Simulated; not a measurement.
# WGe₂P₄ monolayer: electron bands

WGe₂P₄ monolayer, with a = 3.496 Å in the plane. The plot shows bands computed with PBE (a plane-wave cutoff of 420 eV and 18 × 18 × 1 k-points). Zero is the top of the valence band.

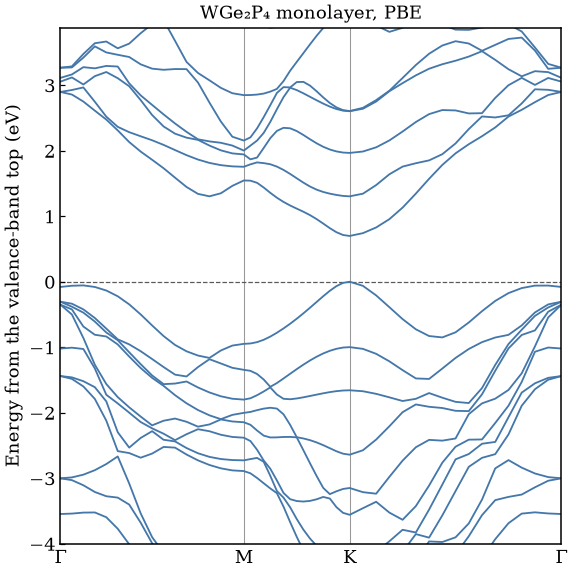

**Where on the path is the highest filled state?** At K.

**Where is the bottom of the conduction band?** At K.

**Is the gap on this path direct, and how large is it?** Direct, 0.70 eV.

Spin–orbit coupling is left out.

Run time: 27 s on 2 threads of Intel Xeon Platinum 8488C (Sapphire Rapids), shared host (SCF, bands and DOS, PBE-D3(BJ), Ge2P4W, 7 atoms, k-mesh 18×18×1, cutoff 420 eV).
